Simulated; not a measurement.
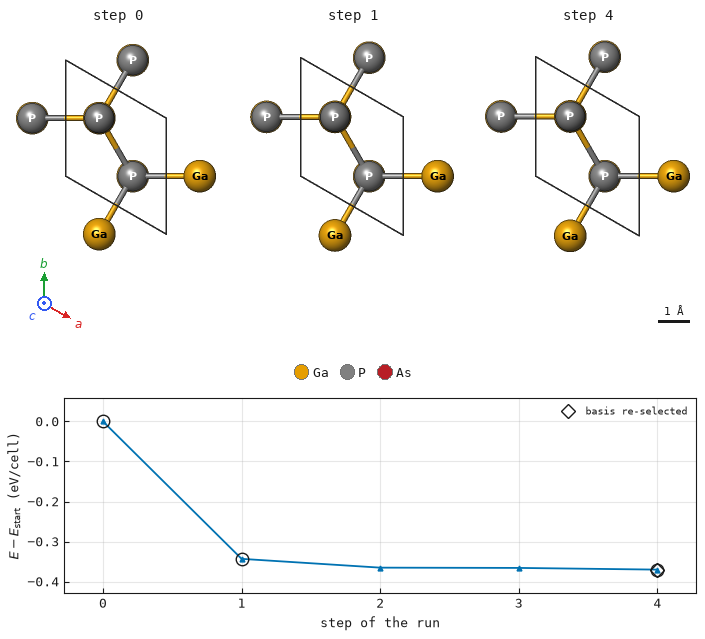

Frames of a relaxation of solid Ga₄AsP₃ (a generated structure, set up in P3m1) (coarse preliminary run), marked on the history of the run. The picture is a ball-and-stick view of the cell of the calculation, seen along the c axis.

These are results of DFT PBE, scalar-relativistic, plane waves, PAW, not measurements. (plane-wave cutoff 420 eV; k-point mesh 6 × 6 × 2; occupations gaussian; smearing width 0.1 eV; no spin polarisation; cell and atoms relaxed; force threshold 0.04 eV/Å; at most 70 steps)

**Describe the path.**

After 3 accepted moves (4 points after the start) the energy has fallen by 0.370 eV per cell of the calculation. Largest force component: 0.84 eV/Å at the start, 0.0074 eV/Å at the end. The pressure goes from 7.69 to 0.01 GPa. At 1 point the geometry stayed and the basis and grid were re-selected for the new cell (energy shift of 4.3 meV per cell of the calculation at most each time). The atom that moves furthest relative to the cell is a Ga atom (0.075 Å along +c). Largest moves by element: Ga 0.075 Å, P 0.048 Å, As 0.006 Å. Cell: a = b 3.812 → 3.924 Å (+3.0 %), c 12.572 → 12.920 Å (+2.8 %). Volume +8.9 %. Among the contacts that change: As–Ga 2.351 → 2.484 Å, As–Ga 2.339 → 2.436 Å, Ga–P 2.339 → 2.399 Å, Ga–P 2.351 → 2.389 Å. The space group stays P3m1 (No. 156). The run took 30 s on 1 thread of Intel(R) Xeon(R) 6975P-C (Granite Rapids), with other jobs on the host, peak memory 0.48 GiB. Energy changes below include the shifts from bases selected anew. From step 0 to 1: Ga atoms move most (0.08 Å), volume +6.4 %, energy −0.343 eV per cell of the calculation. From step 1 to 4: volume +2.4 %, energy −26.9 meV per cell of the calculation.
